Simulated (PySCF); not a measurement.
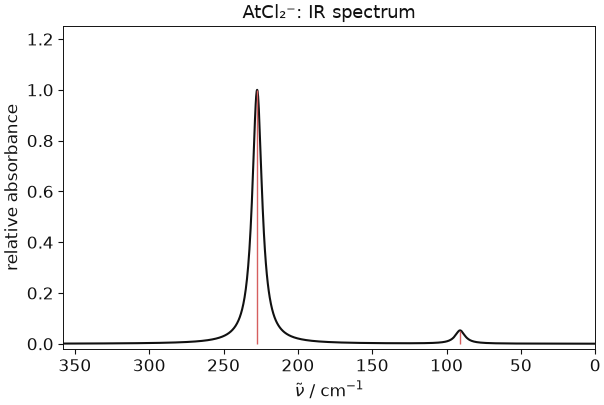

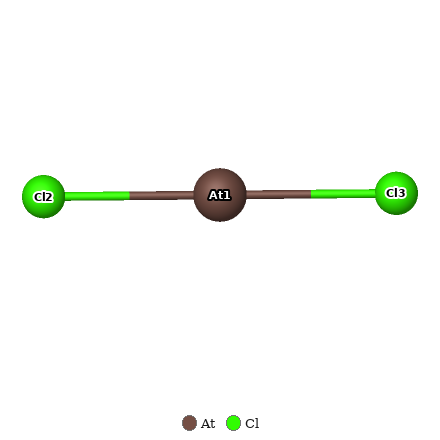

Infrared spectrum of AtCl₂⁻, singlet (point group D∞h). Unscaled harmonic wavenumbers and double-harmonic intensities, PBE0/def2-TZVPD (ECP) in PySCF 2.14.0, isolated molecule. The structure is the lowest point that the starts tried gave, with the shape that electron-pair counting expects. Degenerate modes count as one line, with their intensities summed. Lorentzian lines of 8 cm⁻¹ full width. Close modes add up in the curve.

### Which modes are missing from the spectrum (below 0.05 km/mol)?

257.7 cm⁻¹ (σg+).

### List the modes.

| cm⁻¹ | km/mol | symmetry |
| --- | --- | --- |
| 90.9 | 11.3 | πu (×2) |
| 227.4 | 217.2 | σu+ |
| 257.7 | 0.0 | σg+ |

Caveats: spin-orbit coupling is left out, and with At it can shift these values.

Timing: one of the runs behind this, made with PySCF (3 atoms in its input), took 28 s of wall time on 2 threads of Arm Neoverse V2. The host was shared, so the time is rough.
